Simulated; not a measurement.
System: Ca₄Pt, space group Pm-3m (No. 221) (cell built by us, not taken from a database).

Input of the run:
```
crystal:
  lattice:
    - [5.6738853621, 0.0, 0.0]
    - [0.0, 5.6738853621, 0.0]
    - [0.0, 0.0, 5.6738853621]
  atoms:
    - { symbol: Ca, position: [0.0, 0.5, 0.5] }
    - { symbol: Ca, position: [0.5, 0.0, 0.5] }
    - { symbol: Ca, position: [0.5, 0.5, 0.0] }
    - { symbol: Ca, position: [0.0, 0.0, 0.0] }
    - { symbol: Pt, position: [0.5, 0.5, 0.5] }
basis:
  ecutwfc: 420
kpoints:
  mp_grid: { grid: [8, 8, 8] }
hamiltonian:
  xc: pbe
scf:
  occupations: { method: fermi_dirac, width: 0.15 }
output:
  forces: true
  stress: true
  eigenvalues: true
elastic:
  mode: relaxed_ion
  amplitude: 0.005
  stencil: two_point
```

Launched with:
```bash
dft run input.yaml --threads 1 --pin off --max-ram 2048MiB --backend cpu --events-out ev --progress --plain --runs-dir out
```

Computed with an electronic-structure code: elastic stress-strain coefficients at zero temperature from small strains of the given cell, Voigt order xx yy zz yz xz xy, Cartesian axes of the cell vectors; plane waves with PAW datasets, Γ-centred k mesh. Level: PBE, no spin polarisation.

```json
{"setting": "wave cutoff", "value": "420 eV"}
{"setting": "k mesh", "value": "8×8×8"}
{"setting": "occupations", "value": "Fermi–Dirac"}
{"setting": "smearing width", "value": "0.15 eV"}
{"setting": "ions", "value": "relaxed"}
{"setting": "strain amplitude", "value": "0.005"}
```

Predict the Young's modulus as a function of direction in the xy, xz and yz planes.

Over all directions E runs from 32 to 53 GPa, a ratio of 1.69. E is 53 GPa along x, y and z alike, and 32 GPa along the body diagonal x + y + z. The Hill averages are K = 29 GPa and G = 16 GPa, Poisson's ratio 0.27; K/G = 1.86.

Stiffness matrix C (GPa), Voigt order:
|  | xx | yy | zz | yz | xz | xy |
| --- | --- | --- | --- | --- | --- | --- |
| xx | 58.7 | 14.0 | 14.0 | 0.0 | 0.0 | 0.0 |
| yy | 14.0 | 58.7 | 14.0 | 0.0 | 0.0 | 0.0 |
| zz | 14.0 | 14.0 | 58.7 | 0.0 | 0.0 | 0.0 |
| yz | 0.0 | 0.0 | 0.0 | 12.0 | 0.0 | 0.0 |
| xz | 0.0 | 0.0 | 0.0 | 0.0 | 12.0 | 0.0 |
| xy | 0.0 | 0.0 | 0.0 | 0.0 | 0.0 | 12.0 |

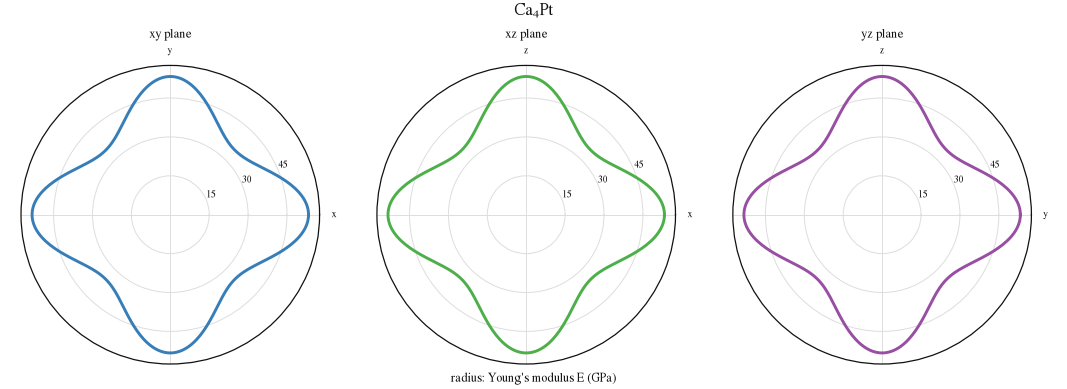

Keep in mind: metal sensitive to the k mesh.

Timing: the PBE elastic-constant run behind this (5 atoms in its input) took 72 s of wall time on one thread of AMD EPYC 9R14 (Zen 4), with a peak memory of 0.88 GiB. The host was shared, so the time is rough. The program was a development build.
